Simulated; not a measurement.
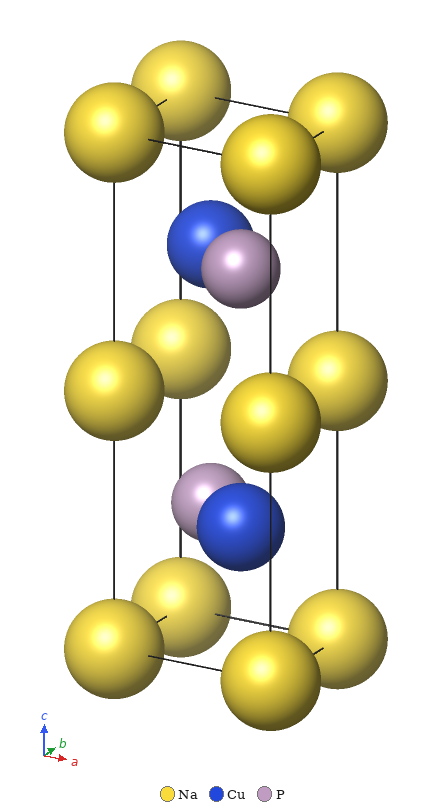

Structure drawing (spheres-only), viewed slightly off an axis. The wireframe shows the conventional unit cell.

NaCuP, ZrBeSi type, space group P6_3/mmc (No. 194), a = 3.868 Å, b = 3.868 Å, c = 8.877 Å, α = 90.00°, β = 90.00°, γ = 120.00°. The starting point was a structure type filled with these elements by a generator (whether the compound takes this form wasn't checked). Earlier steps of the study may have refined or changed the cell and positions. It was the input of a calculation with the program.

This one geometry was computed with an electronic-structure code (DFT, plane waves, PAW) at three levels of theory: PBE, r2SCAN and LDA.

**Which level gives the highest pressure at this volume, and what does that say about its equilibrium volume?**

Highest: PBE (0.0 GPa), which points to the largest equilibrium volume. Lowest, with the smallest volume: LDA (-4.7 GPa). Levels within 0.5 GPa of each other can't be told apart.

**How does the band gap change with the level of theory?**

All levels give a metal.

**Collect the results in a table.**

| level | cutoff (eV) | k-mesh of the run's cell | gap (eV) | pressure (GPa) |
| --- | --- | --- | --- | --- |
| PBE | 420 | 12×12×4 | metal | 0.0 |
| r2SCAN | 500 | 12×12×4 | metal | -1.8 |
| LDA | 420 | 12×12×4 | metal | -4.7 |

Gaps are taken on the k-mesh, the band path or extra points of each run.

Wall time of the runs with 6 atoms in the input: PBE single point, 27 s; LDA single point, 28 s; r2SCAN single point, 46 s. They ran on 4 threads of Arm Neoverse V1. Launch command: `dft run input.yaml --threads 4 --pin off --max-ram 8192MiB --backend cpu --events-out ev --progress --plain --runs-dir out`. This isn't a like-for-like benchmark. The hosts were shared, so the times are rough. The program was a development build.
